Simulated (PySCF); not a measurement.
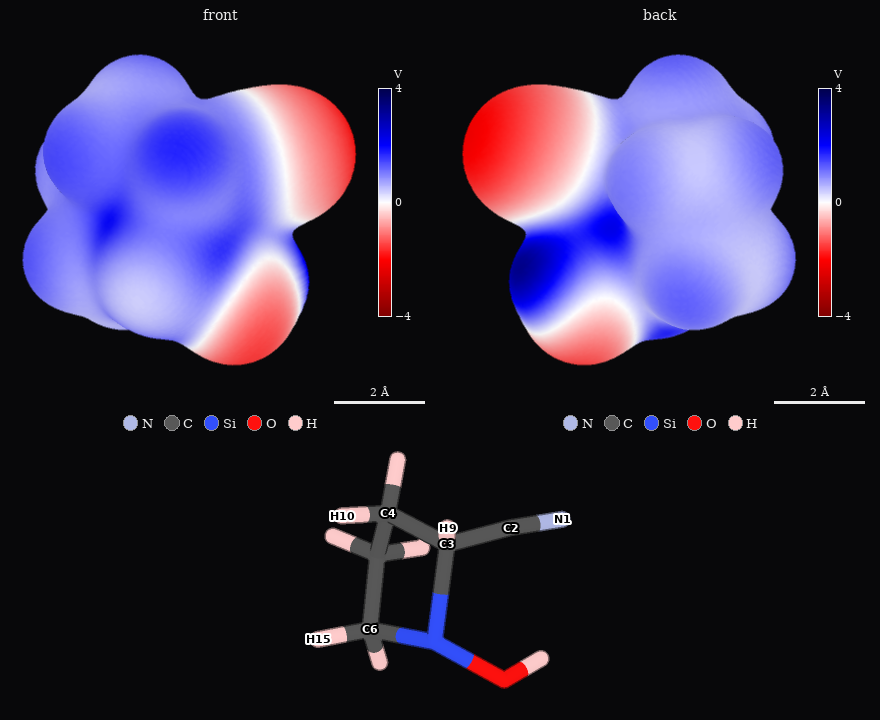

C5H8NOSi (doublet). The molecular electrostatic potential painted on the density surface at 0.004 e/bohr³, seen from the front and from behind; the colour scale runs from red (negative) to blue (positive). The bare structure is drawn below in the same view.

Geometry: GFN2-xTB.

Method: UKS B3LYP, pcH-1 on C H N O Si, non-relativistic, mean-field spin-orbit, GIAO (PySCF).

```xyz
16

N     1.0553    2.4797   -1.1277
C     0.5386    1.9066   -0.2780
C    -0.0115    1.0909    0.7508
C    -1.3046    0.4093    0.2899
C    -0.9382   -0.7388   -0.6505
C     0.0798   -1.6427    0.0463
Si    1.2190   -0.4132    0.9797
O     2.6634   -0.1443    0.2921
H    -0.1721    1.6996    1.6409
H    -1.8235    0.0122    1.1652
H    -1.9688    1.1201   -0.2075
H    -1.8311   -1.2979   -0.9365
H    -0.4995   -0.3208   -1.5608
H     0.6227   -2.2561   -0.6713
H    -0.4350   -2.3207    0.7260
H     2.7981    0.4252   -0.4699
```

Which sites attract a positive test charge, and which a negative one?

A positive charge is drawn to the negative regions and a negative charge to the positive ones. The most negative region (about −2.0 V) lies over N1, the most positive (about +3.0 V) over H16. N1 is a likely acceptor of a hydrogen bond.

Run time: the PySCF run behind this (16 atoms in its input) took 97 s (wall time) on one thread of Arm Neoverse V2, with a peak memory of 0.97 GiB. The host was shared with other jobs, which can slow a run.
